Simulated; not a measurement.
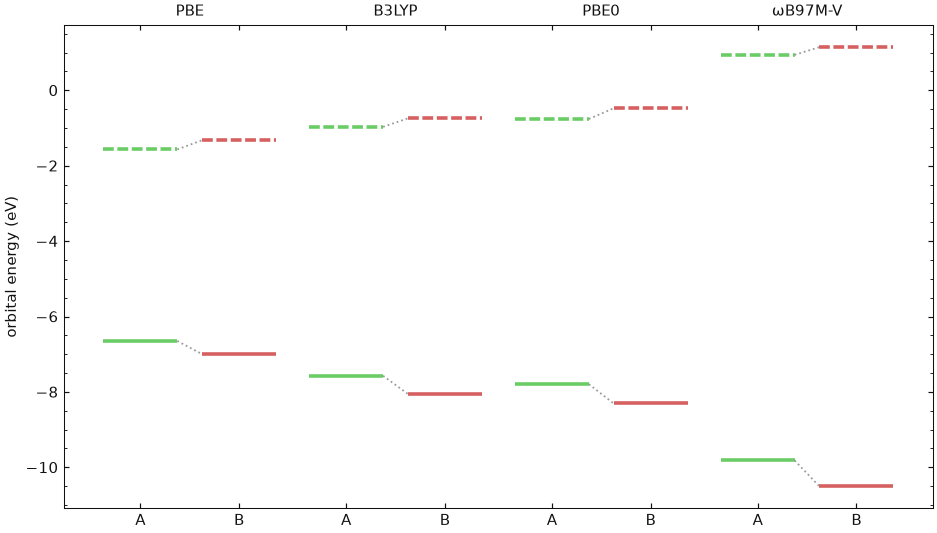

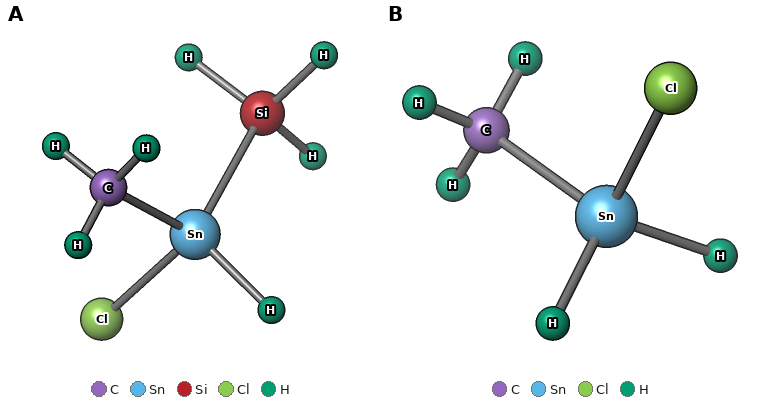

One change: A, CH₇ClSiSn (SMILES [CH3][Sn@H]([SiH3])[Cl]), becomes B, CH₅ClSn (SMILES [CH3][SnH2][Cl]). SiH₃ on Sn is replaced by H. HOMO (solid) and LUMO (dashed) computed in def2-TZVPP at PBE0-D4/def2-TZVP geometries, both minima by their frequencies, gas phase. Empty levels above zero depend strongly on the basis.

What does the change do to HOMO and LUMO?

PBE: the HOMO falls by 0.35 eV, the LUMO rises by 0.24 eV, and the separation goes from 5.08 to 5.67 eV. B3LYP: the HOMO falls by 0.48 eV, the LUMO rises by 0.22 eV, and the separation goes from 6.60 to 7.31 eV. PBE0: the HOMO falls by 0.51 eV, the LUMO rises by 0.28 eV, and the separation goes from 7.03 to 7.83 eV. ωB97M-V: the HOMO falls by 0.69 eV, the LUMO rises by 0.20 eV, and the separation goes from 10.76 to 11.65 eV.

Do the functionals agree on the effect?

They agree on the direction for both levels; the HOMO shift lies between −0.69 and −0.35 eV and the LUMO shift between 0.20 and 0.28 eV, while the separations themselves differ by up to 6.0 eV between functionals.

Known limits of this run: core potentials past krypton; spin-orbit coupling is left out, and with Sn it can shift these values.
